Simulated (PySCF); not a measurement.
**NOF (SMILES O=NF) at PBE/def2-TZVPP**

What is the energy change on altering one bond length of NOF at PBE/def2-TZVPP? The job is set up through a Python script.

The calculation is run with PySCF 2.14.0.

5 further runs of the same task are left out: 5 set aside as unsound or not needed. Runs told in other sessions of the task aren't counted.

## (1) The structure to begin with

NOF has 3 atoms, charge 0, and is taken as a singlet. SMILES: `O=NF`. Geometry: relaxed at GFN2-xTB.

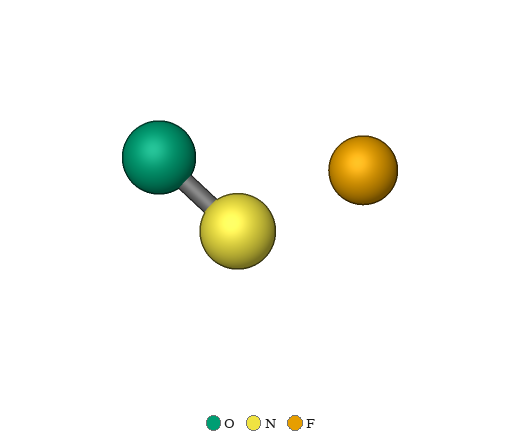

Viewed from a chosen angle; oxygen teal, nitrogen yellow, fluorine amber.

## (2) The energy at PBE/def2-TZVPP

Input file start.xyz:

```xyz
3

O      0.881240     0.243070     0.511850
N      0.147270    -0.481640     0.029090
F     -1.028520     0.238580    -0.540950
```

Input file input.py:

```python
from pyscf import gto, dft

system = gto.Mole()
system.atom = 'start.xyz'
system.basis = 'def2-tzvpp'
system.verbose = 3
system.max_memory = 1860
system.build()

ks = dft.RKS(system)
ks.xc = 'pbe'
ks.grids.level = 5
ks.conv_tol = 1e-10
ks.kernel()
if not ks.converged:
    ks = ks.newton().run(ks.mo_coeff, ks.mo_occ)

etot = ks.e_tot
print('E = %.10f Eh' % etot)
```

On the command line:

```sh
$ OMP_NUM_THREADS=1 python input.py
```

What it wrote:

```text
converged SCF energy = -229.608189803083
E = -229.6081898031 Eh
```

Run time: 8.4 s. Hardware: 1 thread of Arm Neoverse V2, shared host; peak memory 0.44 GiB.

## (3) The distorted shape at the same level

Input file run.py:

```python
from pyscf import gto, dft

mol = gto.M(
    atom=[
    ('O', (1.821834, -0.333083, 0.967863)),
    ('N', (1.087864, -1.057793, 0.485103)),
    ('F', (-1.028520, 0.238580, -0.540950)),
],
    max_memory=1860,
    verbose=3,
    charge=0,
    basis='def2-tzvpp',
)

myscf = dft.RKS(mol, xc='pbe')
myscf.conv_tol = 1e-10
myscf.grids.level = 5
myscf.kernel()
if not myscf.converged:
    myscf = myscf.newton().run(myscf.mo_coeff, myscf.mo_occ)

etot = myscf.e_tot
print('Final energy', etot)
```

On the command line:

```sh
$ OMP_NUM_THREADS=1 python run.py
```

What it wrote:

```text
converged SCF energy = -229.532317062954
Final energy -229.53231706295435
```

Run time: 16 s. Hardware: 1 thread of Arm Neoverse V2, shared host; peak memory 0.44 GiB.

## (4) Summary of results

At PBE/def2-TZVPP:

```
                                                         quantity          value
                                        first shape: total energy  -229.60819 Eh
                                       first shape: dipole moment         1.25 D
                                         first shape: HOMO energy       -8.13 eV
                                         first shape: LUMO energy       -4.58 eV
                                       first shape: HOMO–LUMO gap        3.55 eV
                                    distorted shape: total energy  -229.53232 Eh
                                   distorted shape: dipole moment         5.61 D
                                     distorted shape: HOMO energy       -6.62 eV
                                     distorted shape: LUMO energy       -6.48 eV
                                   distorted shape: HOMO–LUMO gap        0.14 eV
energy change with the N2–F3 bond stretched from 1.492 to 2.686 Å       2.065 eV
```

In words: One bond (distorted shape) is far stretched, which a spin-restricted single reference describes badly; a broken-symmetry solution may lie lower. With the N2–F3 bond stretched from 1.492 to 2.686 Å the energy rises by 2.06 eV (48 kcal/mol). The first shape isn't relaxed at this level, so the change isn't measured from a minimum. A restricted reference can't describe the breaking bond well at this length. Mulliken charges (first shape) run from -0.18 on F3 to +0.18 on N2; they depend strongly on the basis.
